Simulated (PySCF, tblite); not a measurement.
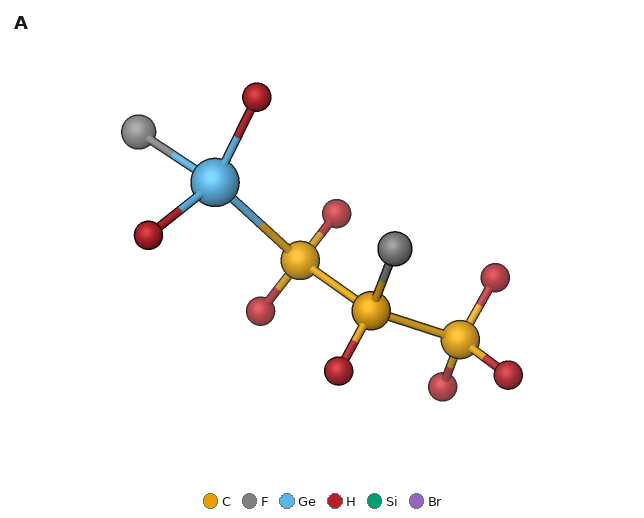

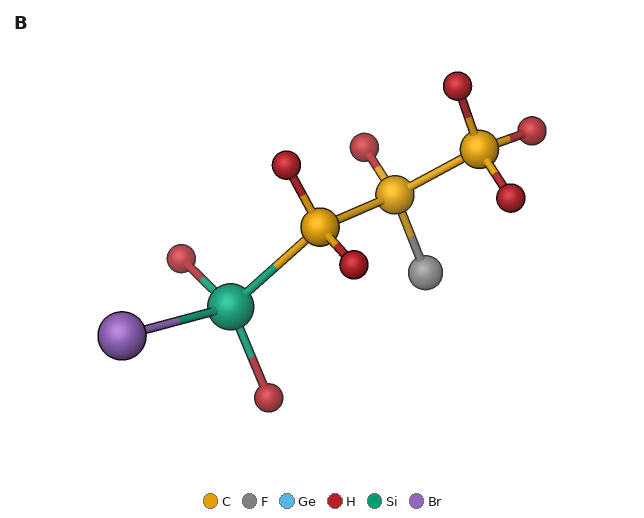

Two related species, optimised with GFN2-xTB; properties computed with PySCF 2.14.0. Both: charge 0, singlet.

Question. What are A and B?

Answer. A is C3H8F2Ge, B is C3H8BrFSi (C[C@@H](F)C[SiH2]Br).

Compare them. With PBE0/def2-SVPD: dipole moment (D), HOMO–LUMO gap (eV), HOMO energy (Kohn–Sham orbital) (eV), lowest vertical singlet excitation (eV), mean static polarisability (bohr³).

```
                               quantity      A      B
                      dipole moment (D)   3.19   2.55
                     HOMO–LUMO gap (eV)   8.94   8.08
   HOMO energy (Kohn–Sham orbital) (eV)  −8.85  −8.14
lowest vertical singlet excitation (eV)   7.57   6.72
     mean static polarisability (bohr³)   67.1   85.8
```

Each is one conformer, and GFN2-xTB frequency runs at these geometries show minima.

The geometry is semi-empirical. Around Br, Ge, Si such bond lengths and angles can be off by a tenth of an ångström or more and by several degrees, and values that hang on the shape move with them.

Wall time of the runs with 14 atoms in the input: TDDFT PBE0/def2-SVPD in PySCF (2 runs), 44 to 46 s each. They ran on one thread of Arm Neoverse V2. The hosts were shared with other jobs.
